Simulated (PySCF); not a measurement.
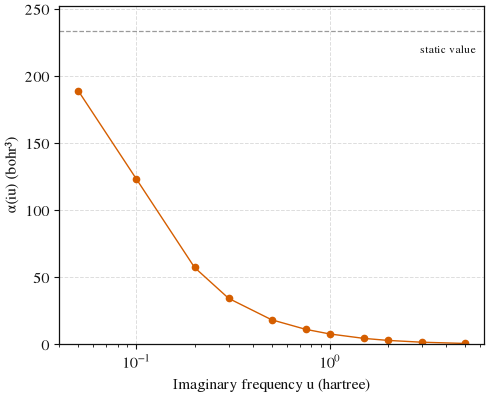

Dipole polarisability at imaginary frequency of neutral radium ([Rn] 7s²). Coupled response at the B3LYP level; PySCF, aug-cc-pwCVTZ-X2C, spin-free X2C-1e, unrestricted single determinants, no spin-orbit coupling.

> Give the static polarisability, its fall-off and C₆.

The static dipole polarisability is 234 bohr³ (the recommended value is 246); α(iu) falls to half of it near u = 0.11 hartree. The Casimir–Polder integral gives C₆ = 4560 hartree bohr⁶ for two such species.
